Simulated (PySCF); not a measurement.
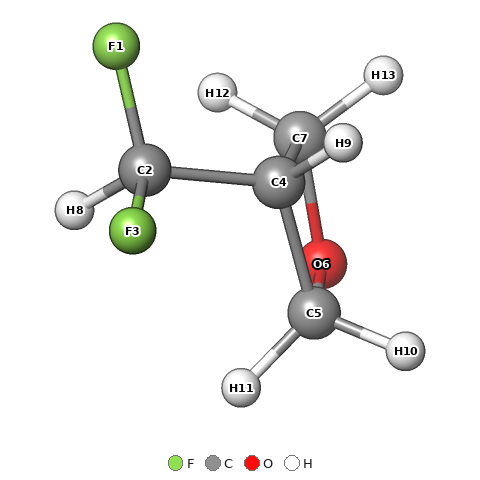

The molecule: C₄H₆F₂O, SMILES FC(F)C1COC1.

GIAO shifts, PBE0/pcSseg-1 (IEF-PCM dimethylsulfoxide) with PySCF 2.14.0, at a PBE0-D3(BJ)/def2-SVP geometry (no frequency check), against TMS for ¹³C, H₂O for ¹⁷O and CFCl₃ for ¹⁹F computed at the same level (¹⁷O: a single water molecule, while the usual scale starts at liquid water and gives values some tens of ppm lower; ¹⁹F: this reference is a hard case for the method, so all values can be off together by tens of ppm, and differences between signals are safer). fully decoupled, line heights follow the number of nuclei, widths are arbitrary (no quadrupolar broadening); values of one conformer, averaged over methyl-type rotors and exact or near symmetry; other conformers aren't averaged in.

Q: How many ¹³C lines appear, and where?

A: 3 signals.


| δ (ppm) | nuclei | atoms |
| --- | --- | --- |
| 124.1 | 1 | C2 |
| 73.3 | 2 | C5, C7 |
| 39.9 | 1 | C4 |

Q: Which ¹⁷O signals does it give?

A: 1 signal.


```csv
δ (ppm),nuclei,atoms
6.9,1,O6
```

Q: How many ¹⁹F lines appear, and where?

A: 1 signal.


```
δ (ppm)  nuclei   atoms
 −138.0       2  F1, F3
```

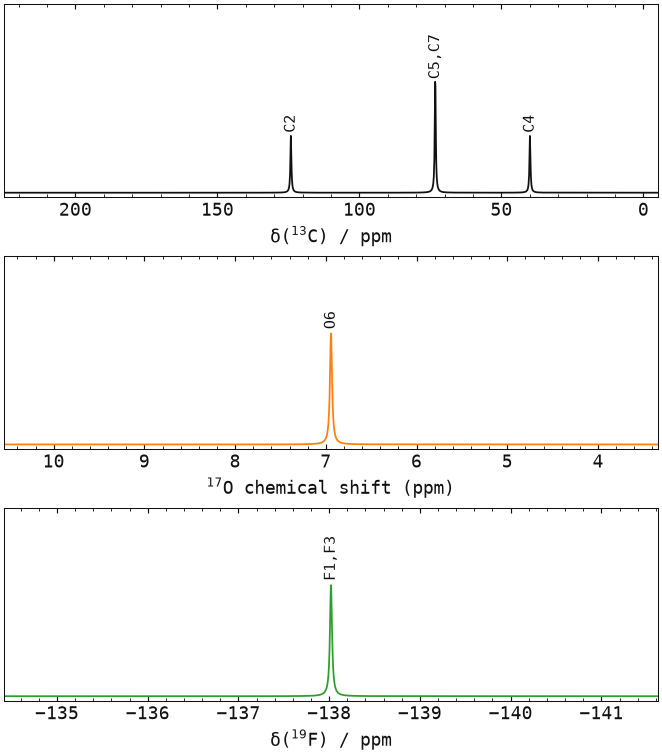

Timing: the PBE0/pcSseg-1 NMR shielding run behind this (13 atoms in its input) took 34 s (wall time) on one thread (processor not recorded).
